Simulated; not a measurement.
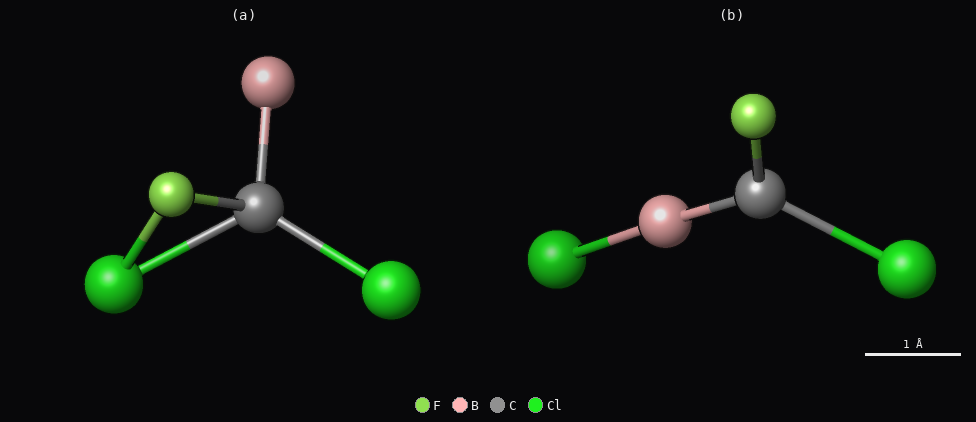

The structure of BCCl$_{2}$F before (left) and after (right) a relaxation, at one scale.

The picture is a ball-and-stick view, seen at a tilt.



These are results of an electronic-structure code, RKS PBE-D4/def2-SVP, not measurements.

Input
```yaml
crystal:
  periodic: [false, false, false]
  atoms:
    - {symbol: F, position_ang: [0.278256, -0.906700, -1.162129]}
    - {symbol: B, position_ang: [0.231464, -0.303144, 0.849076]}
    - {symbol: C, position_ang: [-0.114033, 0.149390, -0.418299]}
    - {symbol: Cl, position_ang: [-1.157900, -0.774187, -1.429658]}
    - {symbol: Cl, position_ang: [0.491400, 1.647083, -1.014827]}
basis:
  gaussian: {orbitals: def2-SVP}
hamiltonian: {xc: pbe, dispersion: d4}
relax: {f_tol: 0.03, max_steps: 250}
```

Run as
```bash
dft run in.yaml --threads 2 --pin off --events-out ev --progress --plain --max-ram 4352MiB
```

Q: What changed between the two?

A: The energy falls by 14.513 eV in 29 accepted moves (32 points after the start). The largest force component goes from 24 to 0.028 eV/Å. The line search rejected the trial steps at points 19, 28, 31 of the run, counted from 0. The forces were under the threshold at step 10 (counted from 0), but the run went on from there. B2 moves most after the best rigid fit: 1.75 Å. By element the largest moves are B 1.75 Å, Cl 1.60 Å, F 1.49 Å, C 0.70 Å. Some distances before and after: F1–Cl4 1.467 → 4.096 Å, C3–Cl4 1.722 → 3.103 Å, Cl4–Cl5 2.959 → 4.155 Å, B2–Cl4 2.710 → 1.690 Å. New bonds form, among them: B2–Cl4 (2.71 → 1.69 Å). Bonds break, among them: C3–Cl4 (1.72 → 3.10 Å), F1–Cl4 (1.47 → 4.10 Å). Among the angles between lasting bonds that change: F1–C3–B2 100.1° → 128.4°, B2–C3–Cl5 120.8° → 116.5°, F1–C3–Cl5 112.8° → 115.1°. The run took 21 s on 2 threads of Intel Xeon 6975P-C, with other jobs on the host.
